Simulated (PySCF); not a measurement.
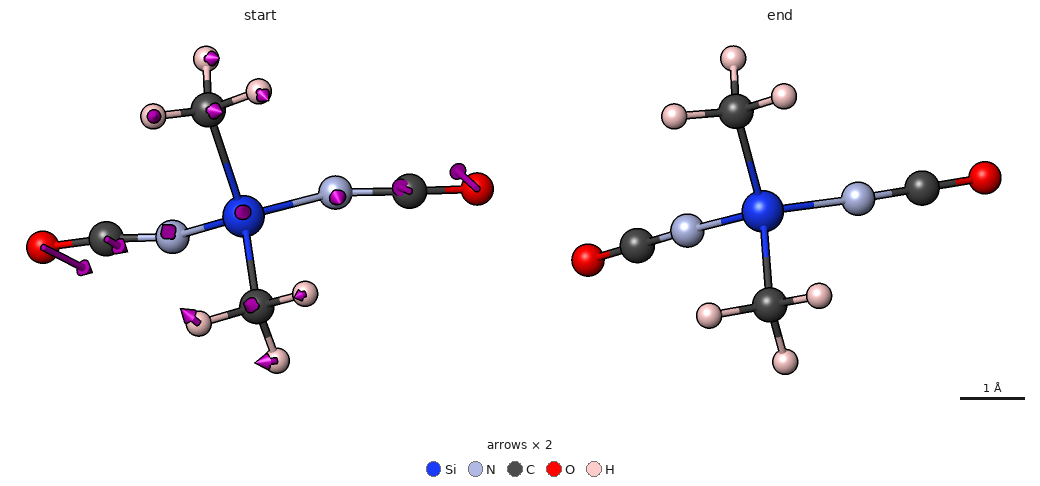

The structure of C4H6N2O2Si before (left) and after (right) a relaxation, at one scale. The purple arrows give the displacements, 2 times their true length.

Style: ball-and-stick. Shown at a tilt.

The start comes from GFN2-xTB. Its atoms were then displaced at random by about 0.03 Å.

All numbers below come from PBE0-D3(BJ)/def2-SVP geometry optimisation, gas phase in PySCF. 

Describe what moved and what it gained.

After 12 geometry steps the energy has fallen by 20.4 kcal/mol. The atom that moves furthest after the best rigid fit is an O atom (0.60 Å). Largest moves by element: O 0.60 Å, C 0.33 Å, H 0.22 Å, N 0.20 Å, Si 0.19 Å. Some distances before and after: C–Si 1.989 → 1.858 Å, C–H 1.015 → 1.101 Å, C–H 1.168 → 1.101 Å, N–Si 1.670 → 1.725 Å. Bond angles that change, for instance: Si–N–C 154.7° → 176.8°, Si–N–C 158.2° → 177.6°, N–C–O 166.2° → 179.5°.

Time and hardware: the PBE0-D3(BJ)/def2-SVP geometry optimisation behind this (15 atoms in its input) needed 1.9 min on one thread of Intel Xeon 6975P-C, with a peak memory of 0.64 GiB. The host was shared with other jobs.
